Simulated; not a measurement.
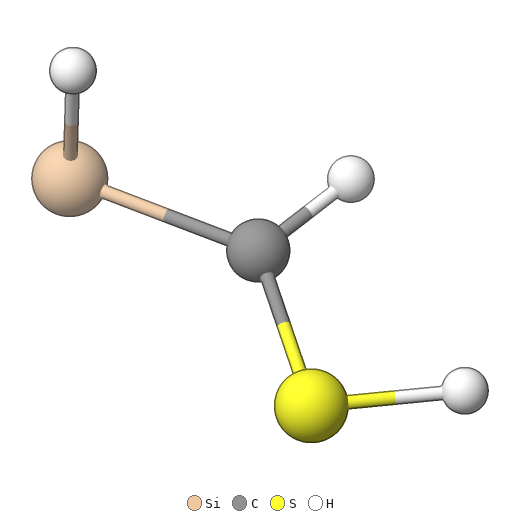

Charge +1, singlet. The computed structure is the end point of a PBE0-D4/def2-TZVP optimisation. No frequency run is at hand to confirm it as a minimum. Level of theory: RKS PBE0-D4/def2-TZVPP.

Question: Give the LUMO energy (Kohn–Sham orbital) at this level.

Answer: −8.70 eV.

Question: Give the HOMO energy (Kohn–Sham orbital) at this level.

Answer: −12.80 eV.

The PBE0-D4/def2-TZVPP run behind this (6 atoms in its input) needed 1.4 s on 2 threads of Intel Xeon Platinum 8559C. The host was shared with other jobs. The program was a development build.
